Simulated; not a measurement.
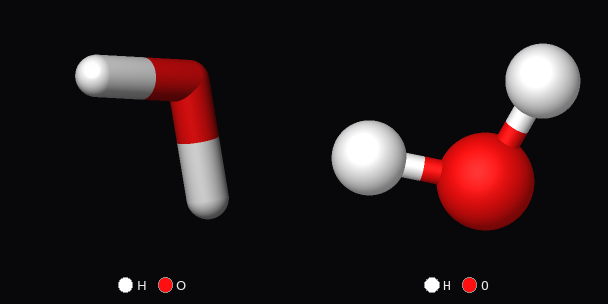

Two views of one molecule.

Computed geometry: PBE0-D4/def2-TZVP optimisation.

Describe the molecule.

Formula H2O. This geometry has C2v symmetry. Coordination: 1 O bent.

More results for the same structure follow; atom numbers are the same in all pictures, views and colours differ.

Shape

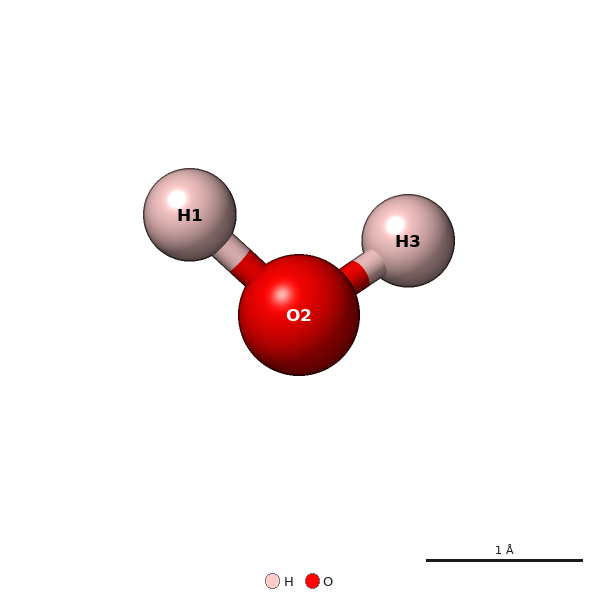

Atoms carry their numbers in the input.

What are the angles H1–O2–H3?

| angle | degrees |
| --- | --- |
| H1–O2–H3 | 105.1 |

Vibrations

Harmonic vibrations computed with RKS PBE0-D4/def2-TZVP at a stationary point of the same level.

**How many vibrational modes are there, and where do they lie?**

3 modes: 1623, 3852, 3959 cm⁻¹.

Electronic properties

Properties computed with RKS PBE0-D4/def2-TZVPP.

**Give the HOMO energy (Kohn–Sham orbital) at this level.**

−8.90 eV.

**Estimate the HOMO–LUMO gap.**

9.75 eV.

Charges

The questions are on Mulliken charges. Method: RKS PBE0-D4/def2-TZVP.

List the Mulliken charges.

```
atom  value (e)
  H1       0.32
  O2      −0.65
  H3       0.32
```

Dipole moment

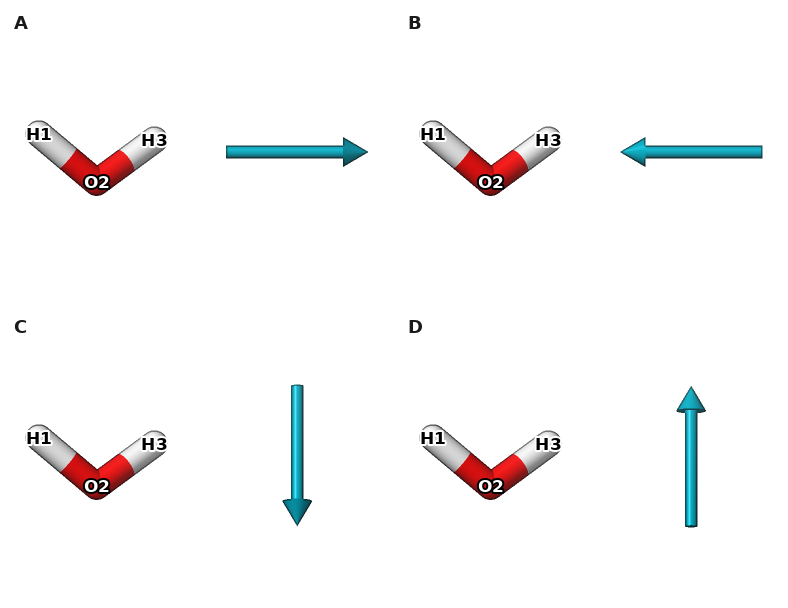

The same molecule four times, each with an arrow. Method: RKS PBE0-D4/def2-TZVP.

**Which arrow points along the dipole moment, from the negative to the positive end?**

D. The dipole moment is 2.07 D; it points from the side of O2 to the side of H1, H3 (the outermost atoms at the two ends).

Mulliken values depend strongly on the basis set and can even reverse the polarity of a bond.

Wall-clock times with 3 atoms in the input: PBE0-D4/def2-TZVPP, 0.15 s; PBE0-D4/def2-TZVP vibrational analysis, 0.6 s; PBE0-D4/def2-TZVP relaxation, 0.65 s. They ran on 4 threads (processor not recorded). The times give a sense of scale, and aren't a controlled comparison. The program was a development build.
